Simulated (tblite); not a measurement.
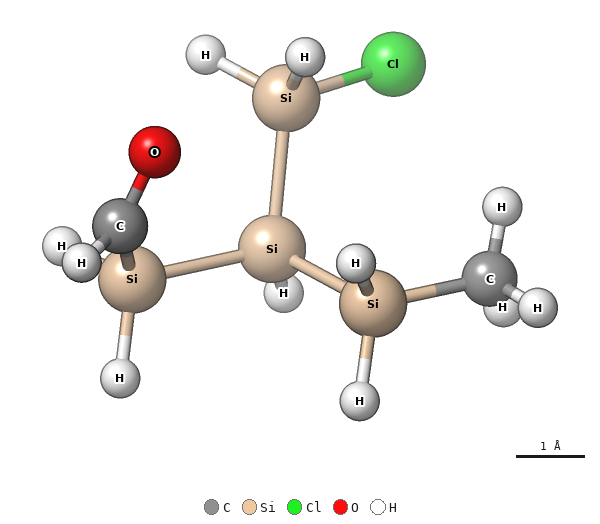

**Figure 1.** The structure as given in the input (ball-and-stick view, seen at a tilt). Bond lengths as drawn: Cl–Si 2.05 Å, C–H 1.09 to 1.10 Å, C–O 1.23 Å, C–Si 1.85 to 1.86 Å, H–Si 1.47 to 1.50 Å and Si–Si 2.25 to 2.29 Å.

# Geometry relaxation of C$_{2}$H$_{11}$ClOSi$_{4}$ (part 1 of 3)

- system: C$_{2}$H$_{11}$ClOSi$_{4}$
- method: GFN2-xTB geometry optimisation, gas phase (tblite 0.8.0)

It belongs to a series of runs on one base structure; here: H on Si replaced by Cl.

## Output
```
step      E/eV     max force
  0    -690.57484    2.059
  1    -690.68725    1.891
  2    -690.75482    0.489
  3    -690.77655    0.401
  4    -690.80912    0.350
  5    -690.82407    0.366
  6    -690.84463    0.455
  7    -690.86242    0.429
  8    -690.88727    0.381
  9    -690.90771    0.371
 10    -690.92027    0.304
 11    -690.92691    0.216
 12    -690.93151    0.172
 13    -690.93510    0.145
 14    -690.93786    0.139
 15    -690.94031    0.117
 16    -690.94290    0.153
 17    -690.94560    0.183
 18    -690.94800    0.150
 19    -690.95005    0.141
 20    -690.95209    0.115
 21    -690.95403    0.109
 22    -690.95552    0.094
 23    -690.95662    0.073
 24    -690.95765    0.075
 25    -690.95884    0.085
 26    -690.96018    0.098
 27    -690.96144    0.097
 28    -690.96245    0.078
 29    -690.96318    0.086
 30    -690.96382    0.076
 31    -690.96452    0.089
 32    -690.96535    0.093
 33    -690.96616    0.071
 34    -690.96682    0.061
 35    -690.96733    0.054
 36    -690.96781    0.062
 37    -690.96829    0.052
 38    -690.96872    0.055
 39    -690.96905    0.046
 40    -690.96938    0.047
 41    -690.96987    0.066
 42    -690.97062    0.078
 43    -690.97153    0.076
 44    -690.97221    0.054
 45    -690.97271    0.057
 46    -690.97329    0.085
 47    -690.97400    0.093
 48    -690.97500    0.100
 49    -690.97616    0.203
 50    -690.97740    0.093
 51    -690.97865    0.127
 52    -690.98013    0.084
 53    -690.98089    0.089
 54    -690.98167    0.076
 55    -690.98113    0.254
 56    -690.98229    0.049
 57    -690.98261    0.051
 58    -690.98374    0.234
 59    -690.98469    0.066
 60    -690.98517    0.056
 61    -690.98582    0.061
 62    -690.98601    0.035
 63    -690.98624    0.053
 64    -690.98664    0.061
 65    -690.98696    0.042
 66    -690.98719    0.029
 67    -690.98730    0.040
 68    -690.98737    0.050
 69    -690.98746    0.039
 70    -690.98754    0.020
 71    -690.98761    0.018
 72    -690.98767    0.022
 73    -690.98775    0.026
 74    -690.98783    0.022
 75    -690.98790    0.021
 76    -690.98798    0.019
 77    -690.98806    0.020
 78    -690.98814    0.022
 79    -690.98823    0.019
 80    -690.98832    0.020
 81    -690.98840    0.029
 82    -690.98849    0.033
 83    -690.98858    0.030
 84    -690.98865    0.017
 85    -690.98870    0.020
 86    -690.98875    0.022
 87    -690.98881    0.016
 88    -690.98888    0.022
 89    -690.98896    0.020
 90    -690.98905    0.027
 91    -690.98914    0.029
 92    -690.98923    0.031
 93    -690.98930    0.021
 94    -690.98935    0.019
 95    -690.98941    0.023
 96    -690.98948    0.024
 97    -690.98955    0.024
 98    -690.98960    0.015
 99    -690.98962    0.012
100    -690.98965    0.016
101    -690.98968    0.016
102    -690.98973    0.016
103    -690.98978    0.016
104    -690.98982    0.013
105    -690.98985    0.020
106    -690.98987    0.026
107    -690.98992    0.035
108    -690.99000    0.042
109    -690.99013    0.048
110    -690.99028    0.026
111    -690.99038    0.019
112    -690.99044    0.017
113    -690.99051    0.021
114    -690.99060    0.023
115    -690.99076    0.026
116    -690.99090    0.027
117    -690.99105    0.029
118    -690.99120    0.028
119    -690.99136    0.022
120    -690.99150    0.023
121    -690.99162    0.022
122    -690.99173    0.024
123    -690.99183    0.041
124    -690.99193    0.027
125    -690.99214    0.028
126    -690.99240    0.035
127    -690.99269    0.045
128    -690.99295    0.038
129    -690.99316    0.071
130    -690.99330    0.034
131    -690.99356    0.037
132    -690.99457    0.072
133    -690.99541    0.098
134    -690.99663    0.141
135    -690.99809    0.123
136    -690.99931    0.272
137    -691.00053    0.117
138    -691.00191    0.066
139    -691.00351    0.059
140    -691.00484    0.069
141    -691.00565    0.057
142    -691.00637    0.082
143    -691.00720    0.056
144    -691.00828    0.095
145    -691.00925    0.082
146    -691.00989    0.081
147    -691.01032    0.045
148    -691.01063    0.044
149    -691.01094    0.046
150    -691.01117    0.045
151    -691.01141    0.048
152    -691.01162    0.044
153    -691.01186    0.038
154    -691.01214    0.052
155    -691.01248    0.050
156    -691.01286    0.047
157    -691.01320    0.043
158    -691.01345    0.035
159    -691.01361    0.027
160    -691.01376    0.034
161    -691.01397    0.046
162    -691.01432    0.062
163    -691.01490    0.066
164    -691.01570    0.089
165    -691.01661    0.098
166    -691.01750    0.079
167    -691.01819    0.079
168    -691.01860    0.043
169    -691.01882    0.056
170    -691.01898    0.034
171    -691.01917    0.039
172    -691.01940    0.040
173    -691.01962    0.034
174    -691.01982    0.040
175    -691.02000    0.035
176    -691.02024    0.041
177    -691.02056    0.041
178    -691.02084    0.039
179    -691.02109    0.037
180    -691.02131    0.042
181    -691.02157    0.049
182    -691.02186    0.040
183    -691.02213    0.058
184    -691.02236    0.042
185    -691.02261    0.042
186    -691.02289    0.037
187    -691.02320    0.033
188    -691.02354    0.046
189    -691.02397    0.054
190    -691.02456    0.048
191    -691.02527    0.054
192    -691.02585    0.054
193    -691.02629    0.053
194    -691.02674    0.042
195    -691.02749    0.062
196    -691.02808    0.048
197    -691.02872    0.044
198    -691.02942    0.075
199    -691.02985    0.048
200    -691.03043    0.051
201    -691.03096    0.044
202    -691.03135    0.048
203    -691.03193    0.043
204    -691.03274    0.067
205    -691.03364    0.074
206    -691.03424    0.049
207    -691.03463    0.045
208    -691.03488    0.054
209    -691.03516    0.055
210    -691.03558    0.052
211    -691.03600    0.048
212    -691.03627    0.046
213    -691.03657    0.059
214    -691.03685    0.063
215    -691.03711    0.053
216    -691.03728    0.043
217    -691.03741    0.027
218    -691.03751    0.023
219    -691.03759    0.025
220    -691.03770    0.029
221    -691.03789    0.041
222    -691.03813    0.044
223    -691.03835    0.036
224    -691.03847    0.024
225    -691.03854    0.021
226    -691.03861    0.023
227    -691.03871    0.029
228    -691.03882    0.028
229    -691.03890    0.029
230    -691.03895    0.028
231    -691.03899    0.020
232    -691.03902    0.013
233    -691.03906    0.012
234    -691.03909    0.014
235    -691.03914    0.017
236    -691.03919    0.023
237    -691.03924    0.022
238    -691.03928    0.019
239    -691.03931    0.012
240    -691.03933    0.012
241    -691.03935    0.010
```

## Trajectory as extended XYZ (Å, eV, eV/Å), 26 of the 242 frames kept, from step=0 to step=241
```
19
Properties=species:S:1:pos:R:3:forces:R:3 step=0 energy=-690.57484
C     0.7881   -2.4579   -1.5728    0.3190  -0.8860  -0.4140
Si   -0.4977   -1.2117   -1.0925   -1.0230   0.0850   0.1920
Si    0.4871    0.7460   -0.4573    0.0070   0.3280  -0.6760
Si    1.7477    0.3511    1.3673    0.7150  -0.1120   1.2070
Cl    3.5429   -0.4682    0.8057   -0.1950   0.0870   0.1220
Si   -1.2117    2.1431    0.1847    0.6920   1.3360  -1.4050
C    -2.1781    1.3610    1.5633    0.6850  -0.6720   1.2060
O    -1.5715    0.7015    2.4053   -1.1070   0.6640  -0.7970
H     1.4192   -2.0855   -2.3810   -0.0560  -0.1150   0.1300
H     0.3055   -3.3805   -1.9185    0.2740   0.1670   0.0310
H     1.4280   -2.7208   -0.7349    0.0420   0.0170  -0.0500
H    -1.3406   -1.7449    0.0195    0.1880   0.0700  -0.3180
H    -1.4060   -0.9461   -2.2178   -0.0730  -0.1550  -0.0370
H     1.2646    1.3501   -1.5885   -0.1970  -0.0590   0.2890
H     1.1360   -0.6335    2.3033    0.3000   0.3610  -0.2770
H     2.0727    1.6085    2.0992   -0.0080  -0.4390  -0.0830
H    -0.6364    3.4609    0.6012   -0.4510  -0.4020   0.0600
H    -2.0916    2.4136   -0.9801   -0.0490   0.0570   0.4200
H    -3.2680    1.5227    1.5865   -0.0630  -0.3310   0.3990
19
Properties=species:S:1:pos:R:3:forces:R:3 step=10 energy=-690.92027
C     0.7776   -2.5284   -1.6059   -0.0030   0.1160   0.0240
Si   -0.5612   -1.2543   -1.1502    0.0920  -0.0680   0.0070
Si    0.4953    0.7229   -0.4577   -0.2310   0.1630   0.1120
Si    1.8197    0.3702    1.4374    0.0130  -0.0310  -0.0030
Cl    3.5949   -0.4792    0.8596   -0.1180   0.0930   0.0560
Si   -1.1870    2.2612    0.0908    0.0370   0.0070  -0.0270
C    -2.1356    1.4071    1.5242    0.1370   0.0520  -0.0930
O    -1.5568    0.7360    2.3480   -0.0660   0.0350  -0.0730
H     1.4154   -2.1297   -2.3877    0.0430  -0.0110  -0.0870
H     0.3835   -3.4758   -1.9552   -0.0890  -0.0260  -0.0050
H     1.4175   -2.7338   -0.7518   -0.0230  -0.0070   0.0300
H    -1.3628   -1.7777   -0.0334   -0.0100  -0.0240  -0.0540
H    -1.4913   -1.0508   -2.2758    0.0660  -0.0630   0.0210
H     1.2718    1.3577   -1.5559   -0.0220  -0.0600   0.0710
H     1.2152   -0.6041    2.3424    0.0590   0.0230  -0.0060
H     2.1583    1.5712    2.2116    0.0420  -0.0930  -0.0610
H    -0.7906    3.5593    0.6736   -0.1020  -0.1240  -0.1010
H    -2.2347    2.5357   -0.9121    0.1120   0.0610   0.1140
H    -3.2391    1.5218    1.5906    0.0630  -0.0420   0.0730
19
Properties=species:S:1:pos:R:3:forces:R:3 step=19 energy=-690.95005
C     0.7869   -2.5259   -1.6165    0.0200  -0.0430   0.0020
Si   -0.5495   -1.2630   -1.1503   -0.0130  -0.0410  -0.0240
Si    0.4482    0.7224   -0.4198   -0.0950   0.0920   0.0500
Si    1.7991    0.3701    1.4488    0.0640  -0.0370   0.0320
Cl    3.5784   -0.4488    0.8688   -0.0090  -0.0100  -0.0590
Si   -1.2002    2.2928    0.0761   -0.0050  -0.0070   0.0110
C    -2.1148    1.4174    1.5098   -0.0130   0.0350  -0.0180
O    -1.5178    0.7337    2.3098   -0.0110   0.0070  -0.0610
H     1.4305   -2.1575   -2.4111   -0.0250   0.0150   0.0200
H     0.3581   -3.4658   -1.9529    0.0030  -0.0040   0.0090
H     1.4178   -2.7401   -0.7581    0.0320  -0.0210  -0.0140
H    -1.3726   -1.8129   -0.0661   -0.0120  -0.0450   0.0230
H    -1.4642   -1.1039   -2.2891    0.0000   0.0280  -0.0540
H     1.2536    1.3268   -1.5038    0.0430   0.0200  -0.0500
H     1.2435   -0.6106    2.3683   -0.0380  -0.0450   0.0620
H     2.2002    1.5488    2.2114   -0.0300   0.0800   0.0280
H    -0.8412    3.5902    0.6619    0.0250   0.0060  -0.0120
H    -2.2496    2.6075   -0.9013    0.0110  -0.0010  -0.0090
H    -3.2161    1.5281    1.6066    0.0510  -0.0280   0.0640
19
Properties=species:S:1:pos:R:3:forces:R:3 step=29 energy=-690.96318
C     0.7910   -2.5363   -1.6120    0.0360  -0.0500  -0.0290
Si   -0.5457   -1.2721   -1.1453    0.0010  -0.0310  -0.0050
Si    0.4170    0.7293   -0.3829   -0.0300  -0.0240  -0.0240
Si    1.7818    0.3644    1.4785   -0.0180   0.0070  -0.0310
Cl    3.5421   -0.4375    0.8184   -0.0100   0.0000  -0.0060
Si   -1.2158    2.3272    0.0683   -0.0090  -0.0150  -0.0120
C    -2.1084    1.4344    1.5047    0.0040   0.0050  -0.0060
O    -1.4686    0.7182    2.2422   -0.0260  -0.0260   0.0130
H     1.4173   -2.1609   -2.4163    0.0120  -0.0040   0.0010
H     0.3576   -3.4758   -1.9463   -0.0030   0.0220  -0.0040
H     1.4412   -2.7628   -0.7714   -0.0010   0.0400   0.0120
H    -1.3797   -1.8681   -0.0940   -0.0350   0.0010   0.0160
H    -1.4230   -1.1082   -2.3169    0.0010   0.0300   0.0110
H     1.2433    1.3096   -1.4714    0.0090   0.0120  -0.0070
H     1.2581   -0.6190    2.4159   -0.0010  -0.0170   0.0320
H     2.1784    1.5610    2.2191   -0.0020   0.0270   0.0340
H    -0.8382    3.6233    0.6456    0.0040  -0.0010   0.0030
H    -2.2559    2.6482   -0.9150   -0.0140   0.0010  -0.0050
H    -3.2023    1.5342    1.6713    0.0820   0.0250   0.0060
19
Properties=species:S:1:pos:R:3:forces:R:3 step=39 energy=-690.96905
C     0.7999   -2.5442   -1.6157    0.0150  -0.0160  -0.0040
Si   -0.5502   -1.2929   -1.1440    0.0190   0.0060  -0.0180
Si    0.3994    0.7165   -0.3837    0.0130  -0.0230  -0.0160
Si    1.7519    0.3711    1.4899   -0.0050  -0.0050   0.0010
Cl    3.5013   -0.4253    0.7910    0.0250   0.0060   0.0070
Si   -1.2176    2.3287    0.0533   -0.0080   0.0050   0.0080
C    -2.0826    1.4391    1.5077   -0.0110   0.0020  -0.0100
O    -1.4501    0.6808    2.2090   -0.0200   0.0030  -0.0180
H     1.4244   -2.1678   -2.4211   -0.0150   0.0280  -0.0030
H     0.3789   -3.4900   -1.9464   -0.0160   0.0050   0.0060
H     1.4545   -2.7554   -0.7746   -0.0060   0.0140   0.0230
H    -1.4058   -1.8916   -0.1081    0.0160   0.0080  -0.0300
H    -1.4092   -1.0810   -2.3215   -0.0100  -0.0190   0.0040
H     1.2397    1.3053   -1.4600    0.0000  -0.0190   0.0020
H     1.2732   -0.6164    2.4482   -0.0250  -0.0120   0.0030
H     2.1487    1.5659    2.2369    0.0020   0.0140  -0.0030
H    -0.8325    3.6227    0.6318    0.0040   0.0070  -0.0070
H    -2.2712    2.6592   -0.9138   -0.0050  -0.0160   0.0190
H    -3.1624    1.5845    1.7135    0.0270   0.0120   0.0350
19
Properties=species:S:1:pos:R:3:forces:R:3 step=48 energy=-690.97500
C     0.8086   -2.5393   -1.6178    0.0030  -0.0120  -0.0180
Si   -0.5524   -1.2960   -1.1684   -0.0370   0.0370   0.0190
Si    0.3986    0.7025   -0.3897    0.0080  -0.0390  -0.0260
Si    1.7324    0.3668    1.4995    0.0420  -0.0220  -0.0540
Cl    3.5039   -0.3987    0.8084   -0.0260   0.0010   0.0390
Si   -1.2111    2.3178    0.0446   -0.0770   0.0200   0.0530
C    -2.0638    1.4492    1.5232   -0.0210   0.0090  -0.0200
O    -1.4547    0.6258    2.1696   -0.0400   0.0260  -0.0170
H     1.4320   -2.1609   -2.4233   -0.0010  -0.0150   0.0010
H     0.3942   -3.4920   -1.9389    0.0350   0.0220   0.0120
H     1.4573   -2.7280   -0.7660   -0.0090  -0.0130  -0.0200
H    -1.4116   -1.8982   -0.1421   -0.0130  -0.0170   0.0240
H    -1.4228   -1.0906   -2.3383    0.0240  -0.0110  -0.0220
H     1.2504    1.2737   -1.4660   -0.0010   0.0070   0.0070
H     1.2474   -0.6197    2.4562    0.0090  -0.0050  -0.0060
H     2.1193    1.5720    2.2341   -0.0140   0.0170   0.0230
H    -0.8205    3.6180    0.6051    0.0010   0.0170  -0.0130
H    -2.2982    2.6351   -0.8900    0.0200  -0.0060  -0.0040
H    -3.1189    1.6717    1.7923    0.0970  -0.0150   0.0200
19
Properties=species:S:1:pos:R:3:forces:R:3 step=58 energy=-690.98374
C     0.8284   -2.5291   -1.6260   -0.0120   0.0090   0.0200
Si   -0.5803   -1.3265   -1.2095    0.0090   0.0190   0.0350
Si    0.3558    0.6634   -0.3959    0.0310  -0.0030  -0.0350
Si    1.6838    0.3622    1.5025    0.0190  -0.0190   0.0450
Cl    3.4948   -0.3501    0.8763    0.0010   0.0070   0.0080
Si   -1.2174    2.3205    0.0298   -0.0310   0.0220   0.0510
C    -2.0018    1.4890    1.5699    0.0580  -0.1120   0.0820
O    -1.4909    0.4873    2.0263   -0.1130   0.1890  -0.0780
H     1.4427   -2.1506   -2.4369    0.0160   0.0130  -0.0150
H     0.4563   -3.5036   -1.9219   -0.0280  -0.0600  -0.0400
H     1.4756   -2.6765   -0.7669    0.0390   0.0040   0.0240
H    -1.4568   -1.9598   -0.2169   -0.0100   0.0000  -0.0110
H    -1.3971   -1.1251   -2.4188    0.0030  -0.0040   0.0070
H     1.2516    1.2117   -1.4542   -0.0560   0.0140   0.0110
H     1.2243   -0.6279    2.4705   -0.0050   0.0000  -0.0240
H     1.9988    1.5860    2.2503   -0.0070  -0.0210  -0.0230
H    -0.8085    3.6475    0.5138   -0.0260  -0.0040  -0.0060
H    -2.3546    2.5977   -0.8575    0.0230  -0.0100  -0.0050
H    -2.9146    1.8933    2.0575    0.0880  -0.0430  -0.0450
```

Cost: the GFN2-xTB geometry optimisation behind this (19 atoms in its input) took 2.9 s of wall time on one thread of Arm Neoverse V2, with a peak memory of 0.18 GiB. The host was shared with other jobs, which can slow a run.
